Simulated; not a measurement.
```sh
dft run in.yaml --threads 2 --pin off --events-out ev --progress --plain --max-ram 4352MiB
```

```yaml
crystal:
  periodic: [false, false, false]
  atoms:
    - {symbol: B, position_ang: [0.001886, -1.055022, -0.323245]}
    - {symbol: C, position_ang: [0.563555, 0.105863, 0.342680]}
    - {symbol: H, position_ang: [0.145328, -1.252225, -1.525110]}
    - {symbol: H, position_ang: [-0.647441, -1.903457, 0.278814]}
    - {symbol: H, position_ang: [1.146168, 0.877131, -0.170083]}
    - {symbol: H, position_ang: [0.450712, 0.305782, 1.412502]}
basis:
  gaussian: {orbitals: "def2-TZVPPD.json"}
total_charge: -1
hamiltonian: {xc: pbe0, dispersion: d4}
output: {orbitals: {seedname: orbitals}}
```

Describe the molecule in this file.

The species is CH4B(-). This geometry has C2v symmetry. All atoms lie on one plane. Coordination: 1 B trigonal planar; 1 C trigonal planar.

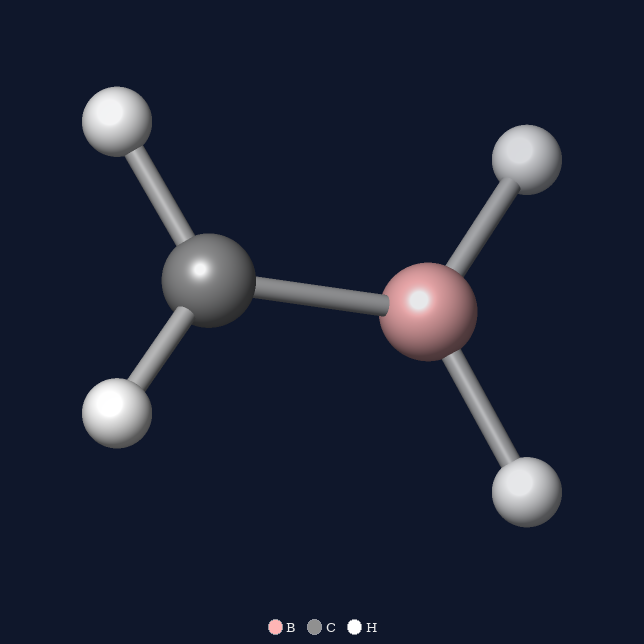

Time and hardware: the PBE0-D4/def2-TZVPPD run behind this (6 atoms in its input) took 1 s (wall time) on 2 threads of Arm Neoverse V2. The host was shared, so the time is rough. The program was a development build.
